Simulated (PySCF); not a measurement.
**C4H13ClOSi2: density, localisation and related maps**

```
atom    x (Å)    y (Å)    z (Å)
   C   3.4023   0.9946  -0.1456
   C   2.4499  -0.0935   0.3257
   O   1.1253   0.3379   0.1748
  Si  -0.2047  -0.5039  -0.2362
   C  -0.6132  -1.8978   1.0068
  Si  -1.7162   1.2328  -0.2592
   C  -3.4765   0.5020  -0.0441
  Cl  -3.7242  -0.7508  -1.2890
   H   3.2388   1.9042   0.4259
   H   3.2242   1.2109  -1.1958
   H   4.4315   0.6710  -0.0169
   H   2.6153  -1.0112  -0.2488
   H   2.6237  -0.3190   1.3850
   H   0.0327  -1.1910  -1.5235
   H  -0.7382  -1.5092   2.0156
   H   0.1731  -2.6496   1.0446
   H  -1.5330  -2.4079   0.7366
   H  -1.7827   1.9790  -1.5241
   H  -1.6412   2.2620   0.7941
   H  -4.2611   1.2390  -0.1877
   H  -3.6347   0.0175   0.9162
```

Geometry: GFN2-xTB.

Theory: PBE0/pcSseg-1, SCF density, gas phase, non-relativistic in PySCF.

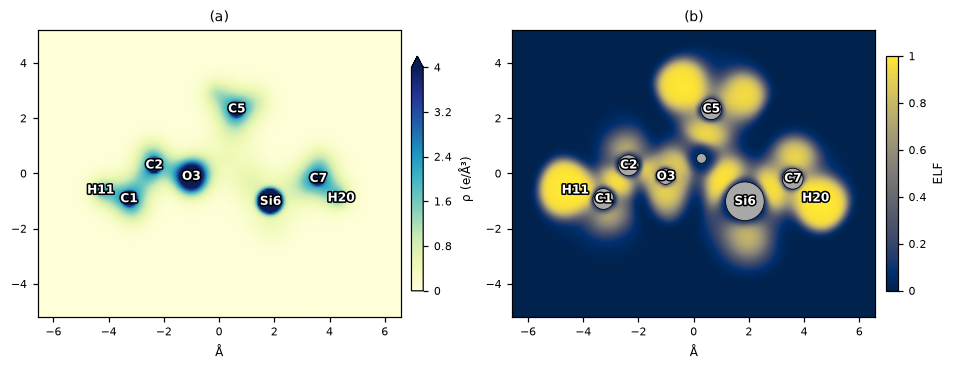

Figure 1. (a) total electron density; (b) ELF on the plane of atoms C2, C1 and H11. Grey discs cover the atomic cores in the ELF map.

> What does the map show?

The plane passes through C, O, Si and H nuclei. C–O (1.40 Å): the density is about 2 e/Å³ at the midpoint, with its minimum of 1.8 e/Å³ about 0.5 Å from C; the ELF peaks at about 0.90 between the atoms (a shared but strongly polarised pair). C–C (1.52 Å): the density is about 1.7 e/Å³ at the midpoint; the ELF peaks at about 0.95 between the atoms; a covalent bond. C–Si (1.92 Å): ρ is about 0.9 e/Å³ halfway; the ELF peaks at about 0.95 between the atoms (a covalent bond). C–H (1.09 Å): ρ at the midpoint is about 2 e/Å³; the ELF climbs to about 1 towards the hydrogen, as it does in any bond to H; a covalent bond by its length. The ELF also peaks beside O3, away from the bonds: lone-pair regions.

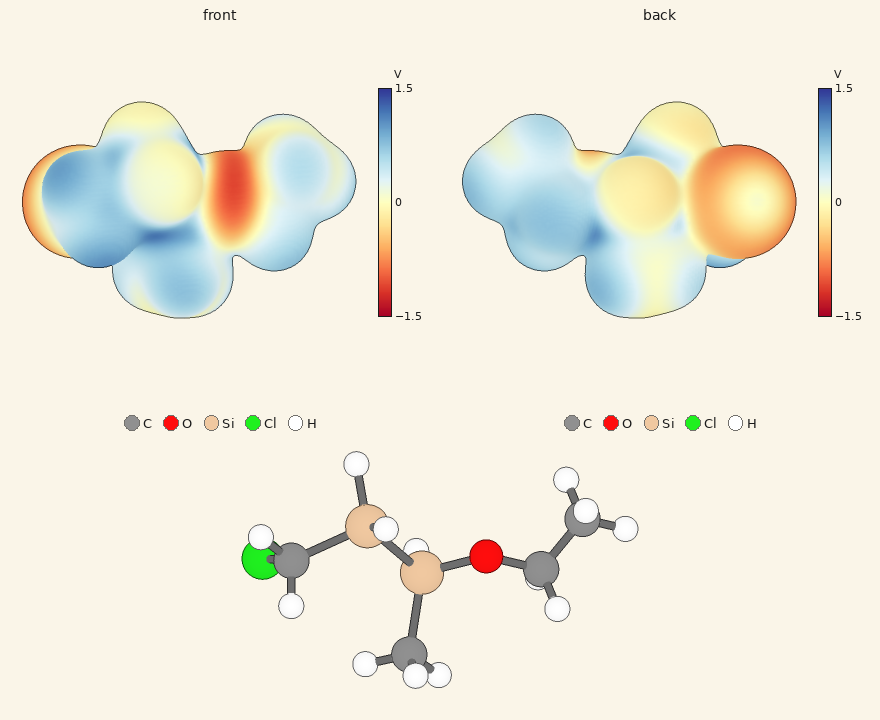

Figure 2. The electrostatic potential painted on the density surface at 0.002 e/bohr³, seen from the front and from behind; the colour scale runs from red (negative) to blue (positive). The bare structure is drawn below in the same view.

> Describe the electrostatic potential map.

The most negative region (about −1.0 V) lies over O3, the most positive (about +1.1 V) over Si4, Si6 and H21. O3 is a likely acceptor of a hydrogen bond.

The PBE0/pcSseg-1 NMR shielding run behind this (21 atoms in its input) took 44 s (wall time) on one thread of Intel Xeon 6975P-C, with a peak memory of 1.1 GiB. The host was shared, so the time is rough.
